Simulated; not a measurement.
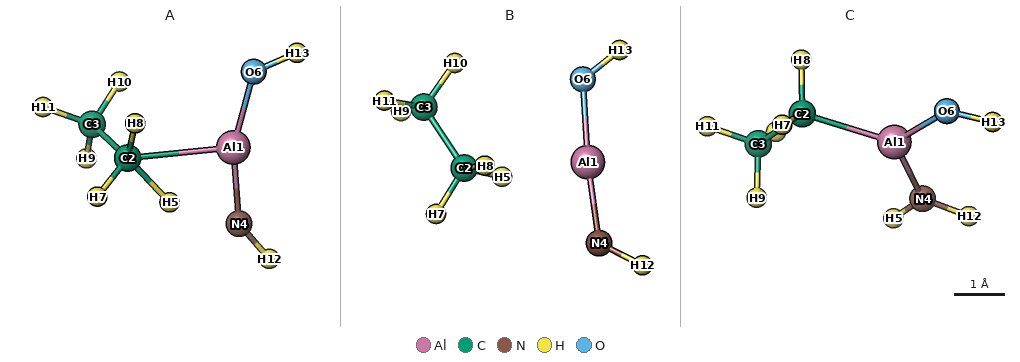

Three geometries of C2H8AlNO: a saddle point and the two minima that it joins, in shuffled order. A ball-and-stick model, seen from a free direction. Sticks join atoms that are closer than about 1.2 times the sum of their covalent radii (a little more with hydrogen).

Stationary points at PBE0-D4/def2-TZVP, single-point energies with CCSD(T)/CBS, B3LYP-D4, wB97M-V (def2-TZVPP where no basis is named). The energies are electronic, without zero-point or thermal terms, and both ends are the minima reached downhill from the saddle, with any fragments still in contact. CCSD(T)/CBS stands for a frozen-core estimate: MP2 correlation extrapolated from def2-TZVPP and def2-QZVPP, CCSD(T) minus MP2 from the smaller set.

**Identify the saddle point and describe the reaction.**

Frame A is the saddle point. Counted by bonded pieces, C holds C₂H₈AlNO and B holds AlH₂NO + C₂H₆. From C over the saddle to B, a bond forms: C2–H5 (3.43 → 1.31 → 1.11 Å). Bonds break: Al1–C2 (1.95 → 2.15 → 2.55 Å), N4–H5 (1.01 → 1.51 → 2.80 Å). The saddle has one imaginary mode, 1169i cm⁻¹. With CCSD(T)/CBS the barrier is 74.4 kcal/mol from C and 12.2 kcal/mol from B, and B lies 62.2 kcal/mol above C.

```
      level  barrier from C (kcal/mol)  barrier from B (kcal/mol)  B less C (kcal/mol)
CCSD(T)/CBS                       74.4                       12.2                 62.2
   B3LYP-D4                       73.8                       12.0                 61.8
    wB97M-V                       75.4                       11.2                 64.1
```

Wall time of the runs with 13 atoms in the input, where recorded: B3LYP-D4/def2-TZVPP (3 runs), 2.7 to 2.8 s each; wB97M-V/def2-TZVPP (3 runs), 4.9 to 6.5 s each; PBE0-D4/def2-TZVP vibrational analysis (3 runs), 2.7 to 3 min each. They ran on 8 threads of virtual AMD Turin. Launch command: `dft run in.yaml --threads 8 --pin off --events-out ev --progress --plain --max-ram 19148MiB`. This isn't a like-for-like benchmark. The hosts were shared, and the program was a development build.
